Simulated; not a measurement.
# TiS₂ and ZrS₂: how the bands change down the column

TiS₂ and ZrS₂ in single layers of one structure, both computed with PBE. They differ in one element alone, Ti and Zr, which stand in one column of the periodic table. Each panel has its zero at its own valence-band top.

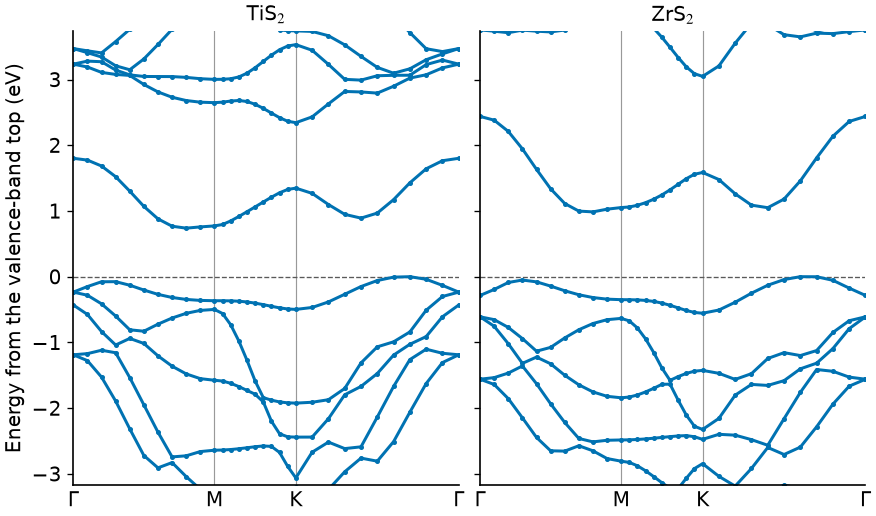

```
compound  a (Å)  gap on the path (eV)      kind                                     valence top                               conduction bottom
    TiS₂   3.34                  0.74  indirect  between Γ and K (about 30 % of the way from Γ)  between M and Γ (about 20 % of the way from M)
    ZrS₂   3.57                  0.99  indirect  between Γ and K (about 40 % of the way from Γ)  between M and Γ (about 20 % of the way from M)
```

From TiS₂ to ZrS₂ the gap rises, from 0.74 to 0.99 eV. Both gaps are indirect on this path.

Wall times of the underlying runs (SCF and bands, PBE, 3 atoms, k-mesh 12×12×1, cutoff 420 eV), all on 4 threads of Arm Neoverse V1, shared host:

| formula | wall time |
| --- | --- |
| TiS2 | 15 s |
| ZrS2 | 17 s |
